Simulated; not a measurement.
# The crystal structure of AlAs

AlAs in the cubic space group Pm3̄m, with a = 3.289 Å. The picture shows the structure after relaxing cell and atoms with PBE.

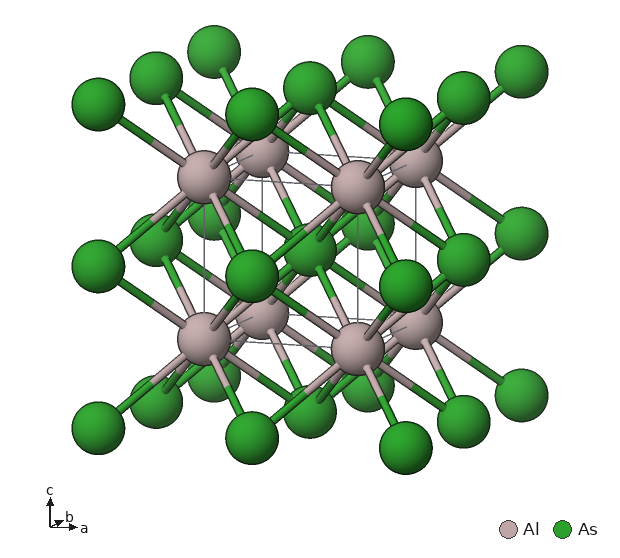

Thin lines mark the conventional cell. Atoms beyond the cell are drawn where they complete the neighbours of those inside.

## Questions

1. By how many As atoms is Al surrounded, and in which shape?
2. And seen from As: to which atoms is it bound?
3. Which formula do these two numbers give?

## Answers

1. Eight As, at the corners of a regular cube, 2.85 Å away.
2. To eight Al.
3. Each Al has 8 bonds to As and each As has 8 to Al, so there is 8/8 = 1 As for each Al: AlAs.

This arrangement was built for the calculation; it isn't taken from a measured crystal.

Run time: 1.7 s on 4 threads of Intel Xeon Platinum 8488C (Sapphire Rapids), shared host (cell relaxation, PBE, AlAs, 2 atoms, k-mesh 12×12×12, cutoff 420 eV).
